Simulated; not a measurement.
# Li on Nb(110), shortbridge start, 2x2 cell: work function, bands and core levels, part 2 of 4

What would XPS and UPS show for Li on Nb(110), shortbridge start, 2x2 cell?

DFT, PBE, plane-wave PAW, default files, scalar-relativistic.

So far: The starting structure; The clean face.

## (2) The clean face (continued)

The planar mean, electrostatic potential oscillates, so the rows of the table below give means over windows of 2 Å about each position, cut where the curve ends. Its maxima inside the range that stand out by 2 % of the span (Å: eV): 8.7: -0.996, 11.0: -0.981, 13.4: -2.06. Its minima: 7.5: -21.7, 9.8: -21.5, 12.2: -21.5, 14.4: -21.7.

From the Fermi level. Planar mean, electrostatic potential against z; means over each step:

| z (Å) | planar mean, electrostatic potential (eV) |
| --- | --- |
| 0 | 4.52 |
| 2 | 4.54 |
| 4 | 4.49 |
| 6 | 0.300 |
| 8 | -11.3 |
| 10 | -12.3 |
| 12 | -12.2 |
| 14 | -12.1 |
| 16 | 0.931 |
| 18 | 4.44 |
| 20 | 4.48 |

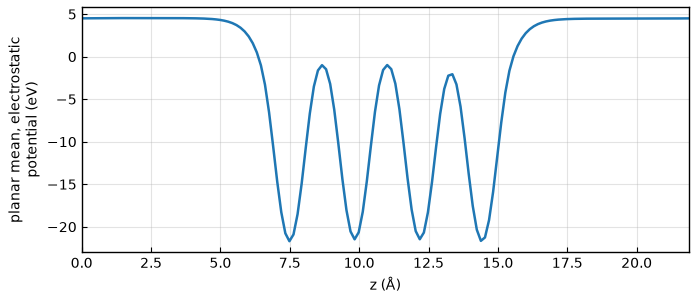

Planar mean, electrostatic potential against z.

Recipe: projected DOS times atomic cross section and asymmetry factor (linear light, 0° from the polarisation), occupied states only, Fermi edge at 300 K, a Lorentzian width of 0.2 eV growing by 0.08 eV per eV of binding energy, and a resolution of 0.35 eV. Each atom is damped by exp[−depth/(λ cos θ)], θ = 30° from the normal, λ from the universal curve. Curves are cut 10 eV under the photon energy, above any shell that the free atom's threshold puts out of reach, or at the lower edge of the window: 11.2 eV at 21.2 eV, 30 eV at 150 eV, 30 eV at 1486.7 eV, 30 eV at 5950 eV and 30 eV at 9251.7 eV. Matrix elements of the solid and inelastic losses aren't modelled, nor non-dipole terms, which matter above 3 keV.

Share of each shell in the spectrum's area (%), by photon energy:

| shell | 21.2 eV | 150 eV | 1486.7 eV | 5950 eV | 9251.7 eV |
| --- | --- | --- | --- | --- | --- |
| Nb 5s | 0.2 | 5.3 | 3.9 | 13.6 | 20.2 |
| Nb 4p | 0.0 | 16.8 | 40.2 | 65.5 | 66.4 |
| Nb 4d | 99.8 | 77.8 | 55.7 | 20.6 | 13.1 |

The window's lower edge cuts through Nb 4p, so the shares at energies that reach it are artefacts of the cut.

At the Fermi level the DOS is 5.20 states/eV a cell, and on the broadened curves Nb 4d holds 85 % of the total there.

## (3) Relaxation

System of this step: LiNb16. The cell holds 17 atoms: 1 Li and 16 Nb. Cell: a = 6.620 Å, b = 5.733 Å, c = 23.972 Å, α = 90.0°, β = 90.0°, γ = 54.7°. It derives from Nb. How the cell was made: adsorbate; added: Li; site: shortbridge; coverage 0.25 monolayer; cell: 2x2; on one face. Regions: ad, 1 atom (1 Li); L1, 4 atoms (4 Nb); L2, 4 atoms (4 Nb); L3, 4 atoms (4 Nb); rest, 4 atoms (4 Nb). Vacuum lies along c.

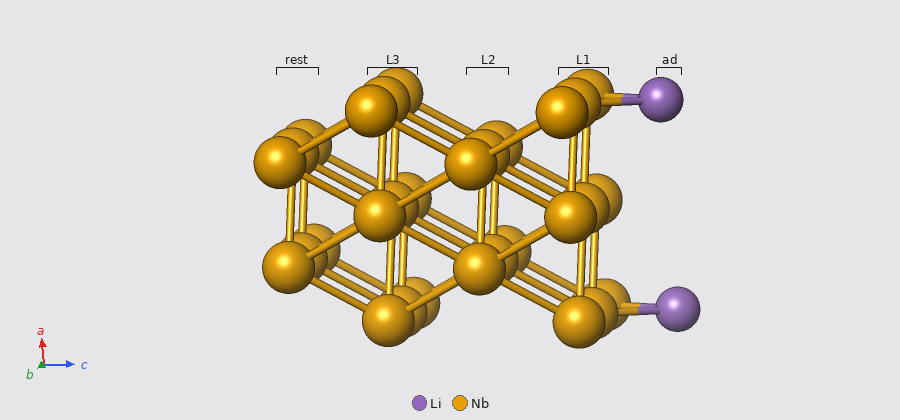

The cell of this step (lithium purple, niobium orange). Some periodic images of atoms are drawn too.

The cut or typed positions aren't at rest, and spectra shift with geometry, so the relaxation comes first. 8 atoms are held to stand for the bulk. A dipole correction cancels the field between unlike faces.

input.yaml reads:

```yaml
crystal:
  lattice:
    - [6.62, 0.0, 0.0]
    - [3.31, 4.6810468915, 0.0]
    - [0.0, 0.0, 23.9715703372]
  atoms:
    - { symbol: Li, position: [0.002496931, 0.25, 0.687129383] }
    - { symbol: Nb, position: [0.0, 0.0, 0.605783023] }
    - { symbol: Nb, position: [0.5, 0.0, 0.605783023] }
    - { symbol: Nb, position: [0.0, 0.5, 0.605783023] }
    - { symbol: Nb, position: [0.5, 0.5, 0.605783023] }
    - { symbol: Nb, position: [0.75, 0.5, 0.508145554] }
    - { symbol: Nb, position: [0.25, 0.5, 0.508145554] }
    - { symbol: Nb, position: [0.75, 0.0, 0.508145554] }
    - { symbol: Nb, position: [0.25, 0.0, 0.508145554] }
    - { symbol: Nb, position: [0.0, 0.0, 0.410508086] }
    - { symbol: Nb, position: [0.5, 0.0, 0.410508086] }
    - { symbol: Nb, position: [0.0, 0.5, 0.410508086] }
    - { symbol: Nb, position: [0.5, 0.5, 0.410508086] }
    - { symbol: Nb, position: [0.75, 0.5, 0.312870617] }
    - { symbol: Nb, position: [0.25, 0.5, 0.312870617] }
    - { symbol: Nb, position: [0.75, 0.0, 0.312870617] }
    - { symbol: Nb, position: [0.25, 0.0, 0.312870617] }
kpoints:
  mp_grid: { grid: [6, 6, 1] }
scf:
  occupations: { method: fermi_dirac, width: 0.05 }
  n_extra_bands: 14
hamiltonian:
  xc: pbe
  pseudopotentials: { kind: paw }
output:
  forces: true
  write_potential: true
  volumetric_format: []
efield:
  axis: 3
  dipole_correction: true
relax:
  f_tol: 0.03
  max_steps: 45
  constraints: [{ sites: [9, 10, 11, 12, 13, 14, 15, 16] }]
```

Started as:

```bash
dft run input.yaml --threads 8 --pin off --max-ram 20480MiB --backend cpu --events-out ev --progress --plain --runs-dir out
```

Numbers of over 12 decimals in the logs are rounded to 6 here.

The log of the run:

```text
[...]
Crystal: 17 atoms, lattice volume = 742.844 Å³
Basis set: ecut = 420 eV, 14533 PW (Γ), exchange–correlation on 90×80×324 points (8 copies of the dense FFT grid, shifted against one another)
Bands: 120, of which v1, the nominal top of the filled ones, is band 106 counted from 1 (105 counted from 0)
Symmetry: 1 space group operations
[...]
k-points: 20 of 36 (time reversal used)
[...]
SCF iter   1: F=—  HF=-73033.403081 eV  |F-HF|=—  |Δ(HF+E_count)|=         —  Δρ=9.32e-3  dr2=1.21e1  ethr=1.77e-3  p=0.219 e·Å  D=5.35e-2 V/Å  ΔV_dip=-1.28 eV  dr2_dipole=1.43e-1  V_vac-E_F(+/−)=3.61/4.89 eV  ⟨swp⟩=10.4  Hψ=11517  notcnv=0
[...]
SCF iter   7: F=-73033.018225 eV  HF=-73033.018225 eV  |F-HF|=6.78e-8  |Δ(HF+E_count)|=   2.96e-7  Δρ=6.35e-6  dr2=6.29e-7  ethr=1.07e-8  p=0.220 e·Å  D=5.36e-2 V/Å  ΔV_dip=-1.29 eV  dr2_dipole=9.07e-9  V_vac-E_F(+/−)=3.22/4.51 eV  ⟨swp⟩=13.1  Hψ=21343  notcnv=0
SCF 1 converged in 7 iterations: F = -73033.018225 eV  dr2 = 6.29e-7
[...]
relax step   1: F+E_penalty+E_count = -73033.01822452 eV  Δ(F+E_penalty+E_count) = +0.000e0 eV  max|allowed force component| = 2.346e0 eV/Å  Δτ_max = 0.0000 Å  (7 SCF iters, dr2 threshold 2.25e-5 eV, accepted)
[...]
SCF iter   6: F=-73033.571297 eV  HF=-73033.571309 eV  |F-HF|=1.18e-5  |Δ(HF+E_count)|=   4.06e-6  Δρ=2.97e-5  dr2=1.83e-5  ethr=4.74e-8  p=0.317 e·Å  D=7.73e-2 V/Å  ΔV_dip=-1.85 eV  dr2_dipole=8.15e-7  V_vac-E_F(+/−)=2.67/4.53 eV  ⟨swp⟩=13.2  Hψ=24214  notcnv=0
SCF 2 converged in 6 iterations: F = -73033.571297 eV  dr2 = 1.83e-5
relax step   2: F+E_penalty+E_count = -73033.57129708 eV  Δ(F+E_penalty+E_count) = -5.531e-1 eV  max|allowed force component| = 5.302e-1 eV/Å  Δτ_max = 0.1953 Å  (6 SCF iters, dr2 threshold 1.00e-4 eV, accepted)
[...]
SCF iter   6: F=-73033.645554 eV  HF=-73033.645555 eV  |F-HF|=2.70e-7  |Δ(HF+E_count)|=   9.50e-6  Δρ=1.53e-5  dr2=3.59e-6  ethr=8.33e-9  p=0.366 e·Å  D=8.91e-2 V/Å  ΔV_dip=-2.14 eV  dr2_dipole=1.18e-7  V_vac-E_F(+/−)=2.39/4.53 eV  ⟨swp⟩=15.4  Hψ=24714  notcnv=0
SCF 3 converged in 6 iterations: F = -73033.645554 eV  dr2 = 3.59e-6
[...]
relax step   3: F+E_penalty+E_count = -73033.64555425 eV  Δ(F+E_penalty+E_count) = -7.426e-2 eV  max|allowed force component| = 1.778e-1 eV/Å  Δτ_max = 0.1948 Å  (6 SCF iters, dr2 threshold 1.76e-5 eV, accepted)
[... from here on, the SCF cycles and remarks between the steps are left out ...]
relax step   4: F+E_penalty+E_count = -73033.65907825 eV  Δ(F+E_penalty+E_count) = -1.352e-2 eV  max|allowed force component| = 3.071e-2 eV/Å  Δτ_max = 0.0447 Å  (6 SCF iters, dr2 threshold 1.98e-6 eV, accepted)
relax step   5: F+E_penalty+E_count = -73033.66283986 eV  Δ(F+E_penalty+E_count) = -3.762e-3 eV  max|allowed force component| = 4.127e-2 eV/Å  Δτ_max = 0.2000 Å  (8 SCF iters, accepted)
relax step   6: F+E_penalty+E_count = -73033.67300771 eV  Δ(F+E_penalty+E_count) = -1.017e-2 eV  max|allowed force component| = 4.661e-2 eV/Å  Δτ_max = 0.2000 Å  (8 SCF iters, accepted)
relax step   7: F+E_penalty+E_count = -73033.67859052 eV  Δ(F+E_penalty+E_count) = -5.583e-3 eV  max|allowed force component| = 4.777e-2 eV/Å  Δτ_max = 0.0862 Å  (5 SCF iters, dr2 threshold 2.17e-6 eV, accepted)
relax step   8: F+E_penalty+E_count = -73033.69170109 eV  Δ(F+E_penalty+E_count) = -1.311e-2 eV  max|allowed force component| = 4.346e-2 eV/Å  Δτ_max = 0.1950 Å  (6 SCF iters, dr2 threshold 2.28e-6 eV, accepted)
relax step   9: F+E_penalty+E_count = -73033.70350007 eV  Δ(F+E_penalty+E_count) = -1.180e-2 eV  max|allowed force component| = 3.925e-2 eV/Å  Δτ_max = 0.1962 Å  (6 SCF iters, dr2 threshold 1.56e-6 eV, accepted)
relax step  10: F+E_penalty+E_count = -73033.71152807 eV  Δ(F+E_penalty+E_count) = -8.028e-3 eV  max|allowed force component| = 2.970e-2 eV/Å  Δτ_max = 0.1957 Å  (6 SCF iters, dr2 threshold 1.26e-6 eV, accepted)
relax step  11: F+E_penalty+E_count = -73033.71152852 eV  Δ(F+E_penalty+E_count) = -4.522e-7 eV  max|allowed force component| = 2.990e-2 eV/Å  Δτ_max = 0.0000 Å  (3 SCF iters, accepted)
relax step  12: F+E_penalty+E_count = -73033.71570353 eV  Δ(F+E_penalty+E_count) = -4.175e-3 eV  max|allowed force component| = 3.014e-2 eV/Å  Δτ_max = 0.1957 Å  (8 SCF iters, accepted)
relax step  13: F+E_penalty+E_count = -73033.70803641 eV  Δ(F+E_penalty+E_count) = +7.667e-3 eV  max|allowed force component| = 1.857e-1 eV/Å  Δτ_max = 0.1950 Å  (7 SCF iters, dr2 threshold 9.08e-7 eV, rejected (line search))
relax step  14: F+E_penalty+E_count = -73033.71725328 eV  Δ(F+E_penalty+E_count) = -1.550e-3 eV  max|allowed force component| = 9.267e-3 eV/Å  Δτ_max = 0.0941 Å  (7 SCF iters, accepted)
relax step  15: F+E_penalty+E_count = -73033.71780390 eV  Δ(F+E_penalty+E_count) = -5.506e-4 eV  max|allowed force component| = 1.046e-2 eV/Å  Δτ_max = 0.0975 Å  (7 SCF iters, accepted)
SCF iter   1: F=—  HF=-73033.717870 eV  |F-HF|=—  |Δ(HF+E_count)|=         —  Δρ=3.20e-4  dr2=1.76e-3  ethr=7.91e-6  p=0.351 e·Å  D=8.54e-2 V/Å  ΔV_dip=-2.05 eV  dr2_dipole=1.32e-6  V_vac-E_F(+/−)=2.47/4.52 eV  ⟨swp⟩=2.6  Hψ=5204  notcnv=0  defer=9
[...]
SCF iter   6: F=-73033.717797 eV  HF=-73033.717797 eV  |F-HF|=1.26e-8  |Δ(HF+E_count)|=   2.03e-7  Δρ=1.28e-6  dr2=2.06e-8  ethr=4.74e-11  p=0.350 e·Å  D=8.53e-2 V/Å  ΔV_dip=-2.04 eV  dr2_dipole=1.09e-9  V_vac-E_F(+/−)=2.48/4.52 eV  ⟨swp⟩=12.9  Hψ=19618  notcnv=0
SCF 16 converged in 6 iterations: F = -73033.717797 eV  dr2 = 2.06e-8
relax step  16: F+E_penalty+E_count = -73033.71779686 eV  Δ(F+E_penalty+E_count) = +7.041e-6 eV  max|allowed force component| = 2.067e-2 eV/Å  Δτ_max = 0.0423 Å  (6 SCF iters, accepted)
NSCF: frozen V_eff on 20 k-points
[...]
SCF converged after 6 iterations
Free energy (F): -73033.717797 eV
[...]
Internal energy: -73033.546576 eV  (E = F + TS)
E sigma→0 (E₀):  -73033.632186 eV
Entropy (-TS):   -0.171221 eV (-10.072 meV/atom)
Fermi energy:    5.020959 eV
Dipole field:    D = 0.085324 V/Å  (p = 0.350272 e·Å, saw-weighted, corrected)
Work function:   Φ+ = 2.4764 eV   Φ− = 4.5218 eV
[...]
--- Forces (eV/Å), atoms counted from 1 ---
  atom   1  Li    -0.00089098     0.00003622     0.00722502
  atom   2  Nb    -0.00100988    -0.00580992    -0.00415320
  atom   3  Nb     0.00064317    -0.00651431    -0.00606604
  atom   4  Nb    -0.00028999    -0.00547545    -0.00292637
  atom   5  Nb    -0.00128445    -0.00799050     0.00528203
  atom   6  Nb    -0.00474466     0.00373062     0.00056878
  atom   7  Nb     0.00460499     0.02067365     0.00089005
  atom   8  Nb    -0.00273459     0.00639820    -0.00009310
  atom   9  Nb     0.00429576     0.00694719    -0.00196853
  atom  10  Nb     0.04633254    -0.00301006    -0.41143521
  atom  11  Nb    -0.04536947    -0.00288784    -0.40927628
  atom  12  Nb     0.00042299     0.00157165    -0.45432509
  atom  13  Nb     0.00054621    -0.00820019    -0.45472807
  atom  14  Nb    -0.00044542     0.00082467     0.44270964
  atom  15  Nb     0.00021426    -0.00043261     0.44253199
  atom  16  Nb    -0.00001243     0.00017748     0.40896773
  atom  17  Nb    -0.00028298    -0.00000318     0.43675665
  max |Σ_I F_I| component: 4.00e-5 eV/Å
--- Band table (eV; the first three rows and the last of 20) ---
  k-point 0: bands = [... 102 lower, 5.1518, 5.1746, 5.2283, 5.4907, 5.6309, 6.3151, 6.3864, 6.4635, ... 10 higher]
  k-point 1: bands = [... 102 lower, 5.1401, 5.1897, 5.3152, 5.3698, 5.4931, 5.7371, 5.8228, 5.8718, ... 10 higher]
  k-point 2: bands = [... 102 lower, 4.9717, 5.0243, 5.1112, 5.1128, 5.2071, 5.2377, 5.2528, 5.4402, ... 10 higher]
  k-point 19: bands = [... 102 lower, 4.6274, 4.6908, 4.7013, 4.7430, 4.7475, 5.0798, 5.1725, 5.2402, ... 10 higher]
--- Relaxed structure (16 steps of the walk, 15 accepted, 0 SCFs on fresh bases) ---
  F+E_penalty+E_count = -73033.71779686 eV   max|allowed force component| = 2.067e-2 eV/Å
  atoms:
    - { symbol: Li, position: [0.251161, -0.00143917, 0.702882] }
    - { symbol: Nb, position: [-0.00183211, 0.000256348, 0.601652] }
    - { symbol: Nb, position: [0.501860, 0.000297136, 0.601645] }
    - { symbol: Nb, position: [0.00196749, 0.496351, 0.603702] }
    - { symbol: Nb, position: [0.498069, 0.504218, 0.603608] }
    - { symbol: Nb, position: [0.750225, 0.499861, 0.508272] }
    - { symbol: Nb, position: [0.250235, 0.499488, 0.508272] }
    - { symbol: Nb, position: [0.750270, -0.000244461, 0.507191] }
    - { symbol: Nb, position: [0.250109, -0.000281164, 0.508511] }
    - { symbol: Nb, position: [0.0, 0.0, 0.410508086] }
    - { symbol: Nb, position: [0.5, 0.0, 0.410508086] }
    - { symbol: Nb, position: [0.0, 0.5, 0.410508086] }
    - { symbol: Nb, position: [0.500000, 0.5, 0.410508086] }
    - { symbol: Nb, position: [0.75, 0.5, 0.312870617] }
    - { symbol: Nb, position: [0.25, 0.5, 0.312870617] }
    - { symbol: Nb, position: [0.750000, 0.0, 0.312870617] }
    - { symbol: Nb, position: [0.25, 0.0, 0.312870617] }
```

It took 7.5 min on 8 threads of Arm Neoverse V1, shared host; peak memory 3.8 GiB; 59 min of CPU time.

Step by step:

| step | energy less that of the first step (eV) | largest force component (eV/Å) |
| --- | --- | --- |
| 1 | 0.0000 | 2.3460 |
| 2 | -0.5531 | 0.5302 |
| 3 | -0.6273 | 0.1778 |
| 4 | -0.6409 | 0.0307 |
| 5 | -0.6446 | 0.0413 |
| 6 | -0.6548 | 0.0466 |
| 7 | -0.6604 | 0.0478 |
| 8 | -0.6735 | 0.0435 |
| 9 | -0.6853 | 0.0393 |
| 10 | -0.6933 | 0.0297 |
| 11 | -0.6933 | 0.0299 |
| 12 | -0.6975 | 0.0301 |
| 13 | -0.6898 | 0.1857 |
| 14 | -0.6990 | 0.0093 |
| 15 | -0.6996 | 0.0105 |
| 16 | -0.6996 | 0.0207 |

Relaxation step 13 was tried and not accepted.

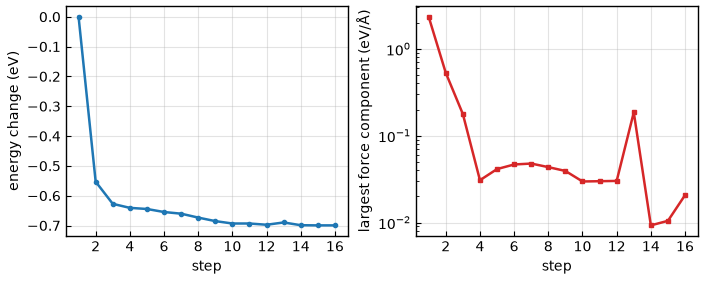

Energy and largest force along the relaxation.

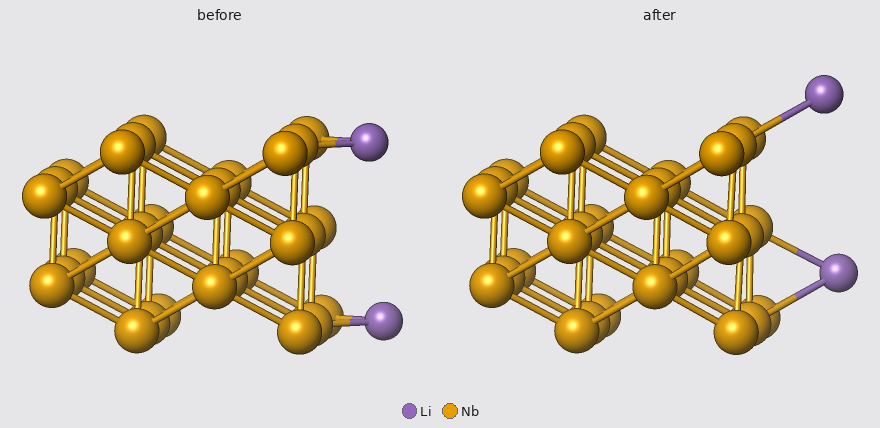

The structure before and after the relaxation, drawn at the same scale.

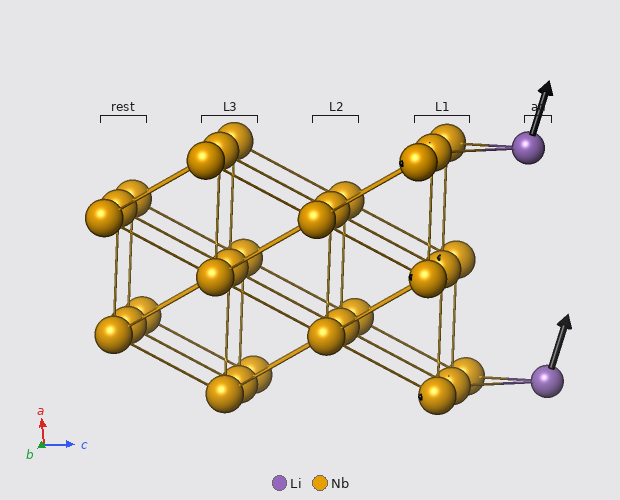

Displacements in the relaxation, scaled; the longest in the cell stands for 1.48 Å. Some periodic images of atoms are drawn too.

The atoms that moved most (Å):

| atom | dx | dy | dz | length |
| --- | --- | --- | --- | --- |
| Li1 | 0.814 | -1.177 | 0.378 | 1.480 |
| Nb3 | 0.013 | 0.001 | -0.099 | 0.100 |
| Nb2 | -0.011 | 0.001 | -0.099 | 0.100 |
| Nb5 | 0.001 | 0.020 | -0.052 | 0.056 |
| Nb4 | 0.001 | -0.017 | -0.050 | 0.053 |
| Nb8 | 0.001 | -0.001 | -0.023 | 0.023 |
| Nb9 | 0.000 | -0.001 | 0.009 | 0.009 |

Final coordinates:

```cif
data_structure
_symmetry_space_group_name_H-M 'P 1'
_symmetry_Int_Tables_number 1
_cell_length_a 6.6200
_cell_length_b 5.7331
_cell_length_c 23.9716
_cell_angle_alpha 90.000
_cell_angle_beta 90.000
_cell_angle_gamma 54.736
_cell_volume 742.84
loop_
_atom_site_label
_atom_site_type_symbol
_atom_site_fract_x
_atom_site_fract_y
_atom_site_fract_z
_atom_site_occupancy
Li1 Li 0.25116 0.99856 0.70288 1
Nb2 Nb 0.99817 0.00026 0.60165 1
Nb3 Nb 0.50186 0.00030 0.60165 1
Nb4 Nb 0.00197 0.49635 0.60370 1
Nb5 Nb 0.49807 0.50422 0.60361 1
Nb6 Nb 0.75023 0.49986 0.50827 1
Nb7 Nb 0.25024 0.49949 0.50827 1
Nb8 Nb 0.75027 0.99976 0.50719 1
Nb9 Nb 0.25011 0.99972 0.50851 1
Nb10 Nb 0.00000 0.00000 0.41051 1
Nb11 Nb 0.50000 0.00000 0.41051 1
Nb12 Nb 0.00000 0.50000 0.41051 1
Nb13 Nb 0.50000 0.50000 0.41051 1
Nb14 Nb 0.75000 0.50000 0.31287 1
Nb15 Nb 0.25000 0.50000 0.31287 1
Nb16 Nb 0.75000 0.00000 0.31287 1
Nb17 Nb 0.25000 0.00000 0.31287 1
```

This step gave:

```
free energy               : -73033.7178 eV
energy at zero smearing   : -73033.6322 eV
smearing term TS          : 0.1712 eV
Fermi energy              : 5.021 eV
symmetry operations       : 1
work function, upper face : 2.477 eV
work function, lower face : 4.521 eV
```

The relaxation ends 41 meV an atom lower, with a largest force component of 0.021 eV/Å on the free atoms. For the work function, upper face, step 2 gave 4.48 eV; this run, with 17 atoms, gives 2.48 eV (-45 %).

(Part 2 of 4 ends here.)

[Logs are printed without paths, hosts, clocks, repeated set-up lines and the standing remarks that a program may print on its own settings, such as how far it seeks lower states.]

[Hosts, paths, dates, database ids (printed as entryN), source tags and the programs' standing remarks are cut or masked in the printed files.]

[Maps of the electrostatic potential energy from the program leave out the sawtooth potential of an applied field or a dipole correction, so their vacuum need not be flat; work functions include it.]
